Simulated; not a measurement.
# SiCl: what a guessed cell relaxes into, part 2 of 2

Where does this trial cell of SiCl go when cell and atoms are let free?

DFT PBE, scalar-relativistic, plane waves, PAW.

### Step 4. Full relaxation

The end of the coarse run is made exact in the group found at a tolerance of 0.06 Å and reduced to its primitive cell.

input.yaml

```yaml
crystal:
  lattice:
    - [3.3991436525, 0.0, 0.0]
    - [0.0, 3.3991436525, 0.0]
    - [0.0, 0.0, 3.3991436525]
  atoms:
    - { symbol: Si, position: [0.5, 0.5, 0.5] }
    - { symbol: Cl, position: [0.0, 0.0, 0.0] }
basis:
  ecutwfc: 420
kpoints:
  mp_grid: { grid: [16, 16, 16] }
hamiltonian:
  xc: pbe
scf:
  occupations: { method: gaussian, width: 0.1 }
output:
  forces: true
  stress: true
  eigenvalues: true
  write_density: true
  write_potential: true
  elf: true
  volumetric_format: npy
relax:
  adjacent_minimum: "off"
  f_tol: 0.01
  max_steps: 80
  cell: { stress_tol: 0.05 }
```

Command:

```sh
$ dft run input.yaml --threads 1 --pin off --max-ram 2560MiB --backend cpu --events-out ev --progress --plain --runs-dir out
```

What it wrote:

```text
Warning: RAYON_NUM_THREADS=1 ignored (pool sized by the plan → 1); use --threads N
Engine: dft, aarch64-unknown-linux-gnu
Pseudopotentials: kind: paw
Pseudopotential: Si, paw, valence charge 4, recommended cutoff 420 eV (normal), Si.paw
Pseudopotential: Cl, paw, valence charge 7, recommended cutoff 420 eV (normal), Cl.paw
Functional definition: PBE
  parameter kappa = 0.804
  parameter beta = 0.06672455060314922
  exchange = pbe_x(kappa = kappa, mu = beta*pi^2/3)
  correlation = pbe_c(beta = beta)
Crystal: 2 atoms, lattice volume = 39.274 Å³
Basis set: ecut = 420 eV, 751 PW (Γ), exchange–correlation on 48×48×48 points (8 copies of the dense FFT grid, shifted against one another)
Bands: 10, of which v1, the nominal top of the filled ones, is band 6 counted from 1 (5 counted from 0)
Symmetry: 48 space group operations
Space group: Pm-3m (ITA 221), of the structure as read, at distance tolerance 3.4e-5 Å
k-points: 165 of 4096
Non-local potential: Si, projectors of the file, l = 0: 2, l = 1: 2, l = 2: 2
Non-local potential: Cl, projectors of the file, l = 0: 2, l = 1: 2, l = 2: 2
PAW form: soft (Blöchl's): semilocal exchange-correlation on the pseudo side does not see the compensation charge
PAW one-centre angular grid: Si, 110 points (default); XC on 64 Gauss nodes
PAW one-centre angular grid: Cl, 110 points (default); XC on 64 Gauss nodes
Initial density: superposition of atomic densities (neutral atoms: chi_scale 0, normalization atom), corrected by the library's trained network
Initial wavefunctions: pseudopotential atomic-orbital guess
Functional: x = pbe(κ = 0.804, μ = 0.2195149727645171), c = pbe(β = 0.06672455060314922)
SCF iter   1: F=—  HF=-1714.198237 eV  |F-HF|=—  |Δ(HF+E_count)|=         —  Δρ=1.16e-3  dr2=6.96e-4  ethr=1.77e-3  ⟨swp⟩=6.8  Hψ=12039  notcnv=0
preconditioner: auto → none  [metal: Δε(μ)=0.013 eV  Ē_g=11.384 eV  σ=0.100 eV  W_gap=0.07  n_scr=6 (ndim 8)  ℏωp=19.7 eV  f_vac=0.000  D(μ)=1.47/eV (n_scr^D=6)  sad-step TF]
SCF iter   2: F=—  HF=-1714.198294 eV  |F-HF|=—  |Δ(HF+E_count)|=   5.70e-5  Δρ=9.17e-4  dr2=5.55e-4  ethr=6.32e-6  ⟨swp⟩=2.1  Hψ=3558  notcnv=0
SCF iter   3: F=—  HF=-1714.198306 eV  |F-HF|=—  |Δ(HF+E_count)|=   1.22e-5  Δρ=2.65e-4  dr2=2.49e-5  ethr=5.04e-6  ⟨swp⟩=2.5  Hψ=2423  notcnv=0
SCF iter   4: F=—  HF=-1714.198321 eV  |F-HF|=—  |Δ(HF+E_count)|=   1.45e-5  Δρ=1.27e-4  dr2=4.89e-6  ethr=2.26e-7  ⟨swp⟩=2.1  Hψ=2350  notcnv=0
SCF iter   5: F=—  HF=-1714.198322 eV  |F-HF|=—  |Δ(HF+E_count)|=   1.11e-6  Δρ=2.87e-5  dr2=5.04e-7  ethr=4.44e-8  ⟨swp⟩=2.0  Hψ=2473  notcnv=0
SCF iter   6: F=-1714.198322 eV  HF=-1714.198322 eV  |F-HF|=2.76e-8  |Δ(HF+E_count)|=   1.29e-7  Δρ=7.41e-6  dr2=3.36e-8  ethr=9.09e-10  ⟨swp⟩=9.6  Hψ=10988  notcnv=0
SCF 1 converged in 6 iterations: F = -1714.198322 eV  dr2 = 3.36e-8
relax step   1: F+E_penalty+E_count = -1714.19832165 eV  Δ(F+E_penalty+E_count) = +0.000e0 eV  max|allowed force component| = 1.200e-30 eV/Å  Δτ_max = 0.0000 Å  P = -0.421 GPa  Ω = 39.274 Å³  (6 SCF iters, dr2 threshold 1.00e-7 eV, accepted)
Crystal: 2 atoms, lattice volume = 38.916 Å³
Initial density: handed on by an earlier stage of this run
Initial wavefunctions: those handed on with the density
iter 1 solved again at ethr=1.53e-6 eV; its pass at ethr=3.10e-3 eV (dr2=1.68e-4 eV) is discarded
SCF iter   1: F=—  HF=-1714.198845 eV  |F-HF|=—  |Δ(HF+E_count)|=         —  Δρ=4.35e-4  dr2=1.72e-4  ethr=1.53e-6  ⟨swp⟩=1.2  Hψ=11812  notcnv=0
preconditioner: auto → none  [metal: Δε(μ)=0.011 eV  Ē_g=11.436 eV  σ=0.100 eV  W_gap=0.06  n_scr=6 (ndim 8)  ℏωp=19.7 eV  f_vac=0.000  D(μ)=1.45/eV (n_scr^D=6)]
SCF iter   2: F=—  HF=-1714.198826 eV  |F-HF|=—  |Δ(HF+E_count)|=   1.95e-5  Δρ=1.84e-4  dr2=3.01e-5  ethr=1.53e-6  ⟨swp⟩=1.1  Hψ=1684  notcnv=0
iter 3 did not close the SCF: its close was put off for the readings that it lacked (scf_convergence_deferred on its scf_iter line)
SCF iter   3: F=-1714.198817 eV  HF=-1714.198817 eV  |F-HF|=1.44e-8  |Δ(HF+E_count)|=   8.45e-6  Δρ=1.72e-5  dr2=1.07e-7  ethr=2.74e-7  ⟨swp⟩=2.1  Hψ=2077  notcnv=0
iter 4 did not close the SCF: its close was put off for the readings that it lacked (scf_convergence_deferred on its scf_iter line)
SCF iter   4: F=-1714.198818 eV  HF=-1714.198818 eV  |F-HF|=2.76e-9  |Δ(HF+E_count)|=   5.94e-8  Δρ=2.87e-6  dr2=1.28e-9  ethr=9.70e-10  ⟨swp⟩=2.6  Hψ=2599  notcnv=0
iter 5 did not close the SCF: its close was put off for the readings that it lacked (scf_convergence_deferred on its scf_iter line)
SCF iter   5: F=-1714.198818 eV  HF=-1714.198818 eV  |F-HF|=3.00e-11  |Δ(HF+E_count)|=   3.06e-9  Δρ=2.56e-7  dr2=8.16e-12  ethr=1.16e-11  ⟨swp⟩=2.1  Hψ=2439  notcnv=0
SCF iter   6: F=-1714.198818 eV  HF=-1714.198818 eV  |F-HF|=2.27e-13  |Δ(HF+E_count)|=  3.41e-11  Δρ=1.50e-8  dr2=1.17e-13  ethr=1.00e-12  ⟨swp⟩=3.9  Hψ=6695  notcnv=0
SCF 2 converged in 6 iterations: F = -1714.198818 eV  dr2 = 1.17e-13
relax step   2: F+E_penalty+E_count = -1714.19881752 eV  Δ(F+E_penalty+E_count) = -4.959e-4 eV  max|allowed force component| = 2.465e-31 eV/Å  Δτ_max = 0.0000 Å  P = -0.002 GPa  Ω = 38.916 Å³  energy of the carried Pulay correction = +1.843e-5 eV  (6 SCF iters, dr2 threshold 2.00e-7 eV, accepted)
Initial wavefunctions: pseudopotential atomic-orbital guess (no wavefunctions were taken with the density)
iter 1 solved again at ethr=1.10e-6 eV; its pass at ethr=3.10e-3 eV (dr2=1.21e-4 eV) is discarded
SCF iter   1: F=—  HF=-1714.198777 eV  |F-HF|=—  |Δ(HF+E_count)|=         —  Δρ=3.07e-6  dr2=8.39e-10  ethr=1.10e-6  ⟨swp⟩=2.7  Hψ=16133  notcnv=0
eigensolver tolerance schedule: the retry pair's looser diagonalisation over-reported the residual by 144041.51 of it (diagonalisation noise at an unbounded share of the residual, at the tolerance the schedule requests for it); recorded, not acted on — ethr = c·dr2/N_el stays at c = 1.0e-1
preconditioner: auto → none  [metal: Δε(μ)=0.011 eV  Ē_g=11.442 eV  σ=0.100 eV  W_gap=0.06  n_scr=6 (ndim 8)  ℏωp=19.7 eV  f_vac=0.000  D(μ)=1.45/eV (n_scr^D=6)]
SCF iter   2: F=—  HF=-1714.198800 eV  |F-HF|=—  |Δ(HF+E_count)|=   2.32e-5  Δρ=1.57e-6  dr2=3.24e-10  ethr=7.63e-12  ⟨swp⟩=3.3  Hψ=3597  notcnv=0
SCF iter   3: F=—  HF=-1714.198800 eV  |F-HF|=—  |Δ(HF+E_count)|=  6.44e-10  Δρ=1.08e-6  dr2=1.18e-10  ethr=2.95e-12  ⟨swp⟩=1.1  Hψ=1733  notcnv=0
iter 4 did not close the SCF: its close was put off for the readings that it lacked (scf_convergence_deferred on its scf_iter line)
SCF iter   4: F=-1714.198800 eV  HF=-1714.198800 eV  |F-HF|=2.05e-12  |Δ(HF+E_count)|=  7.62e-10  Δρ=1.24e-7  dr2=6.16e-12  ethr=1.07e-12  ⟨swp⟩=2.0  Hψ=2491  notcnv=0
iter 5 did not close the SCF: its close was put off for the readings that it lacked (scf_convergence_deferred on its scf_iter line)
SCF iter   5: F=-1714.198800 eV  HF=-1714.198800 eV  |F-HF|=0.00e0  |Δ(HF+E_count)|=  9.09e-13  Δρ=7.05e-8  dr2=1.96e-12  ethr=1.00e-12  ⟨swp⟩=1.0  Hψ=1650  notcnv=0
iter 6 did not close the SCF: its close was put off for the readings that it lacked (scf_convergence_deferred on its scf_iter line)
SCF iter   6: F=-1714.198800 eV  HF=-1714.198800 eV  |F-HF|=4.55e-13  |Δ(HF+E_count)|=  4.55e-13  Δρ=2.51e-8  dr2=2.40e-13  ethr=1.00e-12  ⟨swp⟩=1.0  Hψ=1650  notcnv=0
iter 7 did not close the SCF: its close was put off for the readings that it lacked (scf_convergence_deferred on its scf_iter line)
SCF iter   7: F=-1714.198800 eV  HF=-1714.198800 eV  |F-HF|=2.27e-13  |Δ(HF+E_count)|=  4.55e-13  Δρ=8.58e-9  dr2=2.82e-14  ethr=1.00e-12  ⟨swp⟩=1.0  Hψ=1650  notcnv=0
SCF iter   8: F=-1714.198800 eV  HF=-1714.198800 eV  |F-HF|=4.55e-13  |Δ(HF+E_count)|=  4.55e-13  Δρ=2.39e-9  dr2=2.13e-15  ethr=1.00e-12  ⟨swp⟩=2.7  Hψ=5115  notcnv=0
SCF 3 converged in 8 iterations: F = -1714.198800 eV  dr2 = 2.13e-15
relax step   3: F+E_penalty+E_count = -1714.19879979 eV  Δ(F+E_penalty+E_count) = +1.773e-5 eV  max|allowed force component| = 1.726e-31 eV/Å  Δτ_max = 0.0000 Å  P = -0.003 GPa  Ω = 38.916 Å³  stress off target by 3.33e-3 GPa  SCF on the basis re-selected at this cell (its energy is not comparable with the rows above)  (8 SCF iters)
basis re-selected at this cell: Δ(F+E_penalty+E_count) = +1.773e-5 eV, ΔP = -0.001 GPa vs the last step (what re-selecting the basis moved, of the pressure what is left beyond the Pulay correction that the steps carried, after the strain that the cell walked since its last selection, with what the two solves' SCF thresholds leave and, on support functions, any second-order correction that the steps lacked; it is no measure of the basis error at this ecutwfc). This SCF's stress stands 3.33e-3 GPa from its target on what of the cell is left free (relax.cell.stress_tol is 5.00e-2 GPa) and its largest allowed force component is 1.73e-31 eV/Å (relax.f_tol is 1.00e-2 eV/Å): within both
SCF converged after 8 iterations
Free energy (F): -1714.198800 eV
Harris-Foulkes:  -1714.198800 eV  (|F-HF|=4.55e-13)
Internal energy: -1714.191562 eV  (E = F + TS)
E sigma→0 (E₀):  -1714.195181 eV
Entropy (-TS):   -0.007238 eV (-3.619 meV/atom)
Fermi energy:    7.534667 eV
--- Per-component energies (eV) ---
  E_band       = 3.939537
  E_kinetic    = 195.905028
  E_local      = -211.034206  (includes V_loc(G=0)·N_el)
  E_nonlocal   = 55.027198
  E_hartree    = 63.967792
  E_xc         = -160.663694
  E_vxc        = -166.439461  (∫ρ·V_xc dr)
  E_paw        = -1170.150624  (= ΣΔE_a)
  E_vpaw       = 2.545292  (= ΣTr[D̂ρ^β])
  E_aug_tail   = 0.000102  (compensation charges beyond the density's cutoff)
  E_ewald      = -487.243158
  E_smearing   = -0.007238  (= −TS)
  E_closure    = -0.000000  (closes the sum)
  Σ components = -1714.198800   (vs F -1714.198800, Δ=0.00e0)
--- Forces (eV/Å), atoms counted from 1 ---
  atom   1  Si    -0.00000000    -0.00000000     0.00000000
  atom   2  Cl    -0.00000000     0.00000000    -0.00000000
  max |Σ_I F_I| component: 7.89e-31 eV/Å
--- Stress (GPa, compression-positive) ---
       -0.003327       0.000000      -0.000000
        0.000000      -0.003327       0.000000
       -0.000000       0.000000      -0.003327
  P = ⅓ Tr σ = -0.0033 GPa (-0.033 kbar)
--- Band table (eV; the first three rows and the last of 165) ---
  k-point 0: bands = ["-10.0091", "0.1608", "3.0140", "3.0140", "3.0140", "10.9399", "10.9399", "11.4398", "11.4398", "11.4398"]
  k-point 1: bands = ["-9.9877", "0.0522", "3.0358", "3.0358", "3.0579", "10.6217", "10.9886", "11.3713", "11.3713", "11.8066"]
  k-point 2: bands = ["-9.9258", "-0.2462", "3.0991", "3.0991", "3.1889", "10.0658", "11.1346", "11.1763", "11.1763", "12.5191"]
  k-point 164: bands = ["-8.5317", "1.7488", "1.7488", "1.7488", "2.4427", "5.4951", "5.4951", "5.4951", "18.4098", "18.4098"]
--- Relaxed structure (2 steps of the walk, 2 accepted, 1 SCFs on fresh bases) ---
  F+E_penalty+E_count = -1714.19879979 eV   max|allowed force component| = 1.726e-31 eV/Å   (the final SCF, on the basis selected at the relaxed cell)
  cell:  # Å, volume = 38.9158 Å³
    - [3.3887703195804684, 8.024708101613482e-35, 0.0]
    - [8.024708101613482e-35, 3.3887703195804684, -1.6049416203226965e-35]
    - [0.0, -1.6049416203226965e-35, 3.3887703195804684]
  atoms:
    - { symbol: Si, position: [0.49999999999999994, 0.49999999999999994, 0.49999999999999994] }
    - { symbol: Cl, position: [-4.249445171956959e-35, 2.3608028733094215e-36, 2.3608028733094215e-36] }
```

It took 11 s on 1 thread of Arm Neoverse V2, shared host; peak memory 0.36 GiB.

The steps of the relaxation:

| step | energy from step 1 (eV/cell) | largest force component (eV/Å) | pressure (GPa) | volume (Å³) |
| --- | --- | --- | --- | --- |
| 1 | 0.0000 | 0.0000 | -0.42 | 39.27 |
| 2 | -0.0005 | 0.0000 | 0.00 | 38.92 |
| 3 | -0.0005 | 0.0000 | 0.00 | 38.92 |

Step 1 is the start. Step 3 repeats the geometry before it on a plane-wave basis chosen anew for that cell, so its energy need not be comparable with the rows above.

|  | before | after | change |
| --- | --- | --- | --- |
| a (Å) | 3.399 | 3.389 | -0.3 % |
| b (Å) | 3.399 | 3.389 | -0.3 % |
| c (Å) | 3.399 | 3.389 | -0.3 % |
| volume (Å³/atom) | 19.64 | 19.46 | -0.9 % |
| shortest distance (Å) | 2.944 | 2.935 | -0.3 % |
| space group (0.01 Å) | Pm-3m | Pm-3m | same |

Forces and stress were held to the start's 48 operations: a distortion of lower symmetry was not tested.

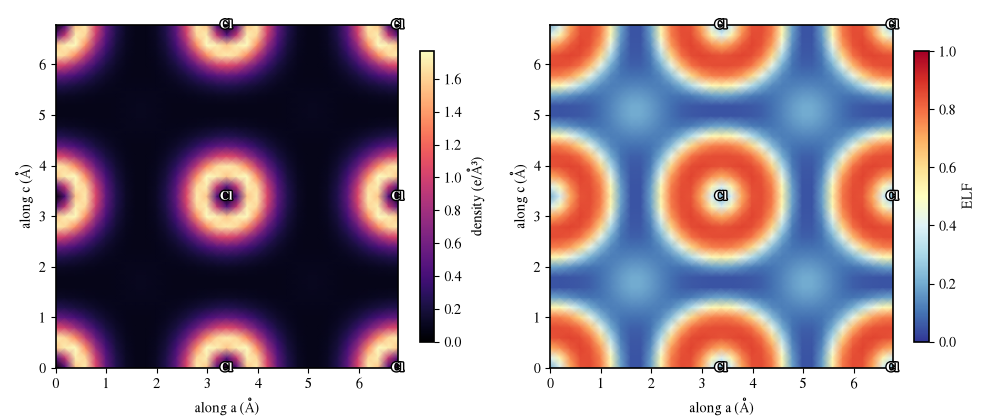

Density (left) and ELF (right) in a lattice plane of the grid's cell (edges 3.39 and 3.39 Å, at 0.000 of the third edge), which holds Cl. Only atoms in the plane are labelled. Both are smooth fields of the valence electrons: close to the nuclei they are not physical.

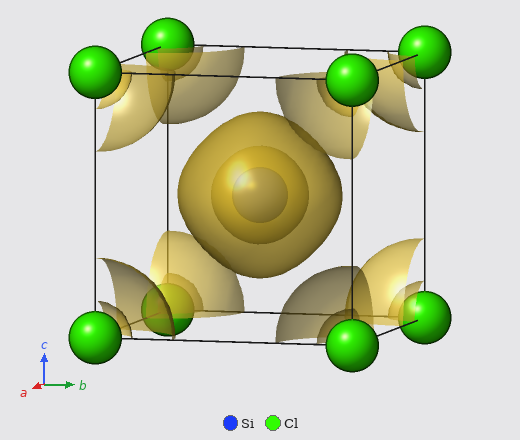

Surface of ELF = 0.77, drawn in one cell.

The highest ELF values outside the cores: 0.87 in the shell around Cl, 0.7 Å from Cl; 0.83 in the shell around Si, 0.9 Å from Si.

### Step 5. A further run, with the input changed

input.yaml: that of step 4 with these lines changed.

```diff
@@ -15,11 +15,8 @@
 scf:
-  occupations: { method: gaussian, width: 0.1 }
+  Occupations: { method: gaussian, width: 0.1 }
+  max_iter: 60
 output:
   forces: true
+  eigenvalues: true
   stress: true
-  eigenvalues: true
-  write_density: true
-  write_potential: true
-  elf: true
-  volumetric_format: npy
 relax:
```

Command:

```sh
$ dft run input.yaml --threads 1 --pin off --max-ram 2560MiB --backend cpu --events-out ev --progress --plain --runs-dir out
```

What it wrote:

```text
Error: YAML parse error: error: line 16 column 3: unknown field `Occupations`, expected one of max_iter, algorithm, n_extra_bands, self_checks, convergence, lower_state_search, omitted_lower_state_checks, lower_solution_reach, mixing, occupations, eigensolver, initial_density, exx
  --> <input>:16:3
   |
14 |   xc: pbe
15 | scf:
16 |   Occupations: { method: gaussian, width: 0.1 }
   |   ^ unknown field `Occupations`, expected one of max_iter, algorithm, n_extra_bands, self_checks, convergence, lower_state_search, omitted_lower_state_checks, lower_solution_reach, mixing, occupations, eigensolver, initial_density, exx
17 |   max_iter: 60
18 | output:
   |
```

Run time: 0.02 s. Hardware: 1 thread of Arm Neoverse V2, shared host; peak memory 0.021 GiB.

### Step 6. Diagnosis

The program refused the input before any cycle. The line that matters: «line 16 column 3: unknown field `Occupations`, expected one of max_iter, algorithm, n_extra_bands, self_checks, convergence, ...»

In the input, scf.max_iter is 60. One keyword is written wrongly, so the input can't be read.

Fix: write the keyword in its listed form.

### Step 7. Outcome

What follows sums up all 2 parts. Changes of volume or cell count from the first structure of part 1.

| quantity | value |
| --- | --- |
| symmetry at the end (tolerance 0.05 Å) | space group Pm-3m (No. 221) |
| conventional cell | a = 3.389 Å, b = 3.389 Å, c = 3.389 Å, α = 90.00°, β = 90.00°, γ = 90.00° |
| volume | 19.46 Å³/atom |
| energy over the elements (uncorrected; H, N, O, F and Cl as molecules) | +0.53 eV/atom |
| gap on the mesh | none (metal) |

What this shows: The space group Pm-3m (No. 221) is kept, and the volume per atom shrinks by 13.7 % from the first guess. The formation energy is positive, so the separate elements lie lower. No finished test with a distortion of lower symmetry is shown, so the end may be a saddle point. Spin polarisation is off in the runs that give these values; a magnetic solution could lie lower.
